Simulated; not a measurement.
# BeCl₂ seen along its three axes

BeCl₂ in the tetragonal space group I4/mmm; a = 5.885 Å and c = 7.250 Å. This is the relaxed structure, by PBEsol.

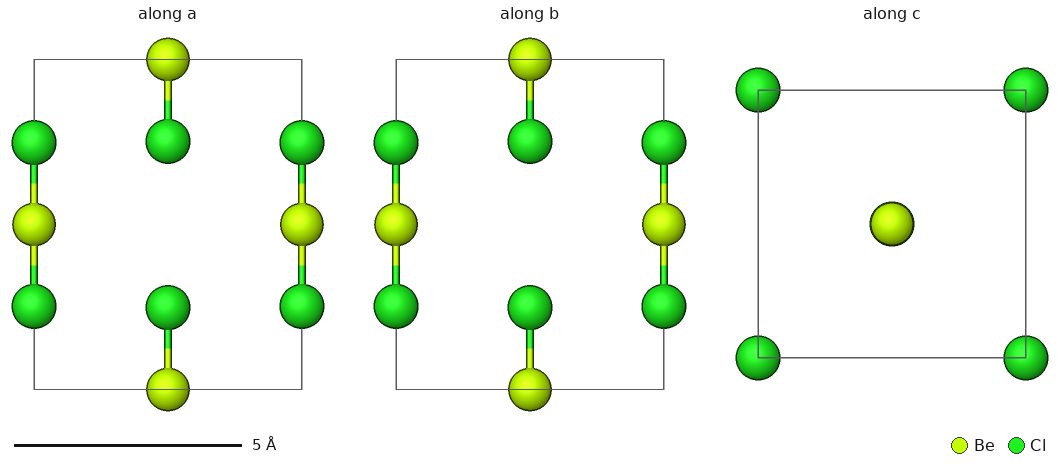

Down c the outline of the cell is a square, 5.88 Å on a side. The other two views show the cell's height c = 7.25 Å.

Atoms that lie behind one another merge in such a view: the 16 balls drawn show at 10 places down a, 10 places down b and 5 places down c.

This arrangement was built for the calculation; it isn't taken from a measured crystal.

Measured cost: 1.4 s on 4 threads of Intel Xeon Platinum 8488C (Sapphire Rapids), shared host (cell relaxation, PBEsol, BeCl2, 3 atoms, k-mesh 6×6×6, cutoff 420 eV).
